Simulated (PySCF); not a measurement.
C3H3F3O3S: NMR shielding calculation

- system: C3H3F3O3S
- method: GIAO KT3/cc-pVDZ NMR shielding, non-relativistic, IEF-PCM cyclohexane (PySCF 2.14.0)

The geometry comes from this level: GFN2-xTB. It belongs to a series of runs on one base structure; here: solvent cyclohexane; KT3/cc-pVDZ; damp 0.2. Figures and captions count atoms from 1; the log counts them from 0 in places.

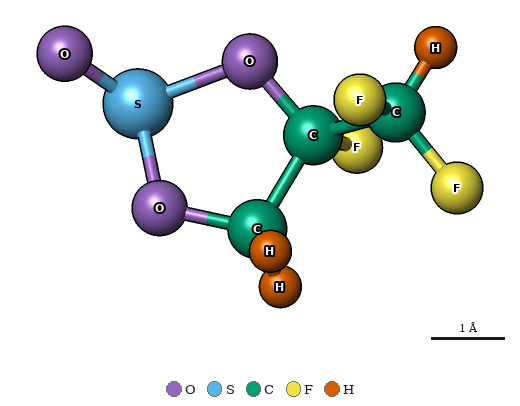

**Figure 1.** The structure as given in the input (ball-and-stick view, seen at a tilt).

### Input file
```
{"job": {"kind": "nmr", "xc": "KT3", "basis": "cc-pVDZ", "solvent": "cyclohexane", "pop": false, "scf": {"damp": 0.2}}, "charge": 0, "multiplicity": 1}
O     -2.306106     1.759567     1.698421
S     -1.940425     1.283958     0.417134
O     -1.871225    -0.383260     0.463113
C     -0.749482    -0.922688    -0.161352
C      0.225543     0.255324    -0.411906
F      0.206047     0.548325    -1.776153
C      1.691891    -0.066543    -0.071665
F      1.802248    -0.365332     1.234270
F      2.091877    -1.157778    -0.755763
O     -0.206042     1.331377     0.274579
H     -0.298614    -1.668926     0.500115
H     -1.007309    -1.387717    -1.118656
H      2.357210     0.774179    -0.309865
```

The first line tells a small driver script what to run in PySCF; the rest is the geometry in Å.

Machine: 1 CPU thread, shared host.

Launched with:
```bash
OMP_NUM_THREADS=1 python <driver script> task.json out
```

### What the program printed
```
final grid: 129928 points
cycle   1  E = -1050.1497249674  dE =  2.235e+00  |g| = 1.595e+00  |ddm| = 7.206e+00
cycle   2  E = -1048.0761530256  dE =  2.074e+00  |g| = 3.520e+00  |ddm| = 6.509e+00
cycle   3  E = -1050.4689652882  dE = -2.393e+00  |g| = 8.029e-01  |ddm| = 5.008e+00
cycle   4  E = -1050.5980527318  dE = -1.291e-01  |g| = 2.380e-01  |ddm| = 1.264e+00
cycle   5  E = -1050.6078380425  dE = -9.785e-03  |g| = 8.539e-02  |ddm| = 3.943e-01
cycle   6  E = -1050.6091858806  dE = -1.348e-03  |g| = 2.914e-02  |ddm| = 1.403e-01
cycle   7  E = -1050.6093215952  dE = -1.357e-04  |g| = 1.014e-02  |ddm| = 4.397e-02
cycle   8  E = -1050.6093401773  dE = -1.858e-05  |g| = 3.790e-03  |ddm| = 1.523e-02
cycle   9  E = -1050.6093428394  dE = -2.662e-06  |g| = 1.519e-03  |ddm| = 6.203e-03
cycle  10  E = -1050.6093432764  dE = -4.370e-07  |g| = 4.545e-04  |ddm| = 2.529e-03
cycle  11  E = -1050.6093433191  dE = -4.264e-08  |g| = 1.539e-04  |ddm| = 8.993e-04
cycle  12  E = -1050.6093433241  dE = -5.082e-09  |g| = 2.083e-05  |ddm| = 2.292e-04
cycle  13  E = -1050.6093433242  dE = -5.275e-11  |g| = 1.530e-05  |ddm| = 5.249e-05
converged SCF energy = -1050.6093433242

GIAO shielding tensors (ppm)
atom      isotropic    diamagn.    paramagn.     s11        s22        s33       span
  0 O       44.487     395.395    -350.908   -161.655     56.172    238.943    400.598
  1 S       16.413    1052.550   -1036.138   -161.902     69.486    141.653    303.555
  2 O      147.628     396.780    -249.152     43.298     91.277    308.309    265.011
  3 C      124.298     249.326    -125.028     94.213    117.918    160.764     66.551
  4 C       81.885     251.139    -169.255     60.305     84.389    100.959     40.654
  5 F      282.527     474.861    -192.333    196.537    291.608    359.437    162.900
  6 C       84.290     244.707    -160.418     64.669     90.426     97.774     33.104
  7 F      318.632     474.478    -155.846    232.228    344.118    379.551    147.323
  8 F      320.449     472.099    -151.651    231.340    348.360    381.645    150.305
  9 O       85.586     399.557    -313.972      1.803     61.433    193.521    191.718
 10 H       26.744      31.738      -4.994     22.897     26.586     30.749      7.852
 11 H       27.170      30.546      -3.375     23.480     26.969     31.061      7.582
 12 H       25.574      28.265      -2.692     23.707     24.430     28.584      4.876
```

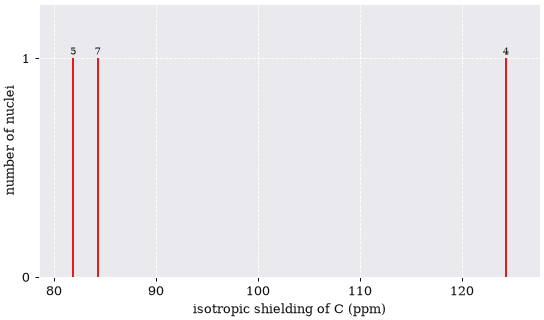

**Figure 2.** Isotropic shieldings of the carbon nuclei in this fixed geometry, labelled by atom number; shielding grows to the right, so chemical shift grows to the left. The least shielded is C5 (81.9 ppm), the most shielded C4 (124.3 ppm).

### Key numbers

- outcome: converged
- total energy: −1050.609343 hartree
- HOMO: −6.85 eV
- LUMO: −1.95 eV
- dipole moment: 1.62 D
- isotropic shielding, O: 44.5 to 147.6 ppm
- isotropic shielding, S: 16.4 ppm
- isotropic shielding, C: 81.9 to 124.3 ppm
- isotropic shielding, F: 282.5 to 320.4 ppm
- isotropic shielding, H: 25.6 to 27.2 ppm
- wall time: 71 s
- peak memory: 0.82 GiB

### Remarks

Settings chosen away from the usual ones: solvent cyclohexane; KT3/cc-pVDZ; damp 0.2.
